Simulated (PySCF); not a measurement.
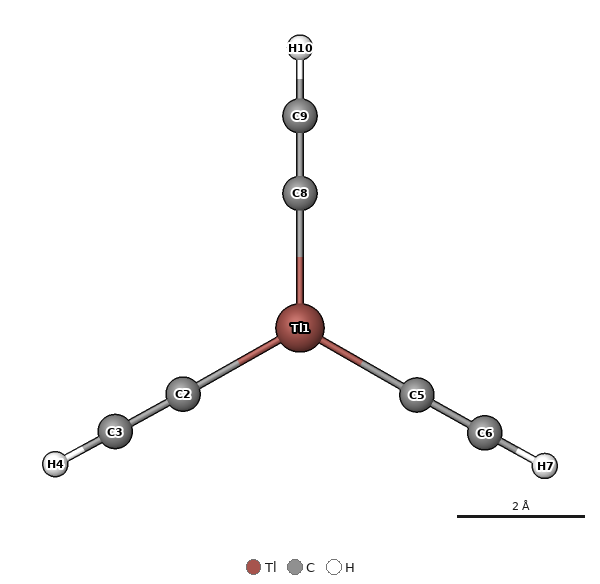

*The structure (ball-and-stick view, seen on its broad side; atoms are numbered from 1 in the order of the input). Sticks mark near contacts.*

Bond lengths as drawn: C–C 1.23 Å, C–H 1.08 Å and C–Tl 2.13 Å.

C₆H₃Tl: single-point calculation

System: C₆H₃Tl (Tl(CCH)3).
Method: RKS PBE, Tl def2-SVP with ECP60, C def2-SVP, H def2-SVP; non-relativistic Hamiltonian with a scalar-relativistic core potential; density fitting (PySCF 2.14.0).

It belongs to a series of runs on one base structure; here: guess = smeared.

## The input
```python
mol = gto.M(atom='''
Tl     0.73366     0.00000     0.00000
C     -0.32260     0.00000     1.85131
C     -0.91923     0.00000     2.92647
H     -1.44065     0.00000     3.87586
C     -0.32260    -0.00000    -1.85131
C     -0.91923    -0.00000    -2.92647
H     -1.44065    -0.00000    -3.87586
C      2.86605    -0.00000     0.00000
C      4.09567    -0.00000     0.00000
H      5.17883    -0.00000    -0.00000''',
    basis={'Tl': 'def2-SVP', 'C': 'def2-SVP', 'H': 'def2-SVP'},
    ecp={'Tl': 'def2-SVP'},
    charge=0, spin=0)
mf = dft.RKS(mol, xc='PBE')
mf.grids.atom_grid = (50, 194)  # f atoms: at least (60, 302), unpruned
mf = mf.density_fit()  # Tl def2-universal-JKFIT, C def2-universal-JKFIT, H def2-universal-JKFIT
mf.conv_tol = 1e-08; mf.max_cycle = 55
mf.kernel(dm0)
```

The script is an equivalent of the set-up of the self-consistent field. The run itself was carried out by a driver, which started from the orbitals of the step before it where there was one and computed the further properties.

Machine: 2 threads of Arm Neoverse V2, 24 GiB of memory available, shared host.

Command:
```bash
OMP_NUM_THREADS=2 python <driver script>
```

## The program's output
```
init E= -402.161684658349
  HOMO = -0.255631831971325  LUMO = -0.102250004732356  gap/eV = 4.17373
cycle= 1 E= -402.235491999784  delta_E= -0.0738  |g|= 0.0667  |ddm|= 0.304
  HOMO = -0.244495034541667  LUMO = -0.10893076461651  gap/eV = 3.68889
cycle= 2 E= -402.231366799351  delta_E= 0.00413  |g|= 0.134  |ddm|= 0.269
  HOMO = -0.248841891641712  LUMO = -0.105440569139066  gap/eV = 3.90215
cycle= 3 E= -402.236161341915  delta_E= -0.00479  |g|= 0.0607  |ddm|= 0.168
  HOMO = -0.250402565127223  LUMO = -0.10583844447088  gap/eV = 3.93379
cycle= 4 E= -402.237113338919  delta_E= -0.000952  |g|= 0.00623  |ddm|= 0.0553
  HOMO = -0.250250938387727  LUMO = -0.10540803935042  gap/eV = 3.94138
cycle= 5 E= -402.237124905485  delta_E= -1.16e-05  |g|= 0.00133  |ddm|= 0.00921
  HOMO = -0.250240412918448  LUMO = -0.105417207024399  gap/eV = 3.94084
cycle= 6 E= -402.237125133031  delta_E= -2.28e-07  |g|= 0.000979  |ddm|= 0.00178
  HOMO = -0.250248305874766  LUMO = -0.105427567878456  gap/eV = 3.94077
cycle= 7 E= -402.237125388771  delta_E= -2.56e-07  |g|= 6.98e-05  |ddm|= 0.00089
  HOMO = -0.250257663017989  LUMO = -0.105428164799983  gap/eV = 3.94101
cycle= 8 E= -402.237125390219  delta_E= -1.45e-09  |g|= 2.99e-05  |ddm|= 0.000138
  HOMO = -0.250249240676582  LUMO = -0.105427921168857  gap/eV = 3.94079
```

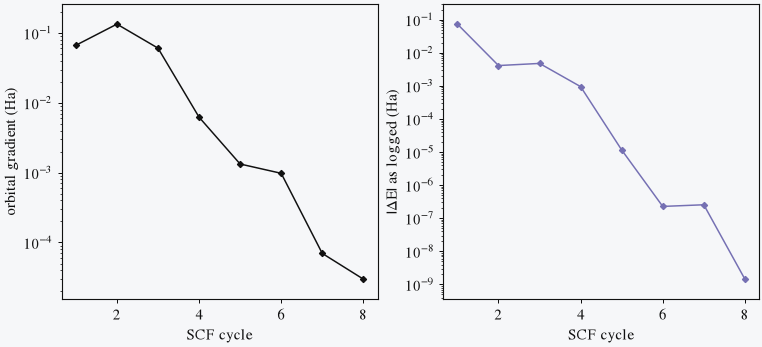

*Convergence of the self-consistent field: orbital gradient and size of the energy change against the SCF cycle.*

The residual comes down, with one marked jump up, by a factor of about 2, at step 2.

```
Extra cycle  E= -402.237125389444  delta_E= 7.75e-10  |g|= 5.61e-05  |ddm|= 0.00012
converged SCF energy = -402.237125389444
```

## Results in brief

```tsv
quantity	value
outcome	converged
total energy	−402.237125 hartree
HOMO	−6.81 eV
LUMO	−2.87 eV
largest force (length of the vector)	0.014 eV/Å
dipole moment	0.01 D
wall time	4.7 s (CPU time 9.4 s)
peak memory	2.5 GiB
```

## Notes

Settings noted for this run: guess = smeared.
